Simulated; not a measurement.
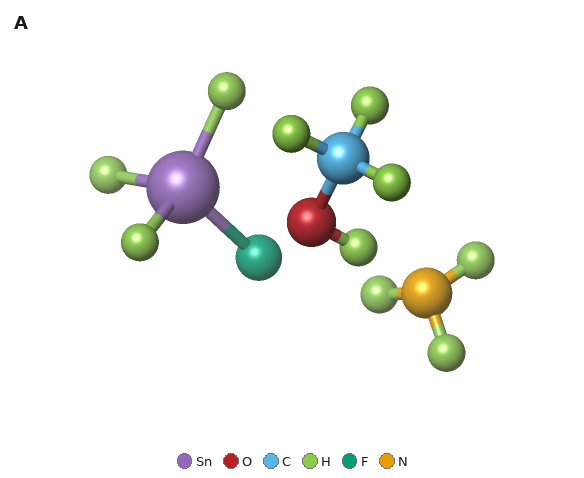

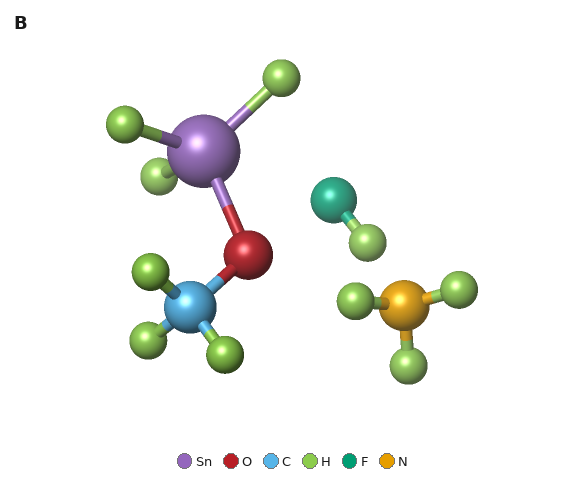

2 stationary structures of one formula. Geometries: PBE0-D4/def2-TZVP. Electronic energies: PBE0-D4/def2-TZVP, without zero-point energy. No frequency run is at hand to confirm each as a minimum. Each is one conformer, not always the lowest.

> Rank them by energy, lowest first.

A is lowest; B lies 0.247 eV above it.

Timing: of two timed runs behind this (PBE0-D4/def2-TZVP), the shorter needed 87 s of wall time and the longer 1.9 min, on one NVIDIA H100 GPU, with 2 threads (processor not recorded). Some shared GPUs; development build.
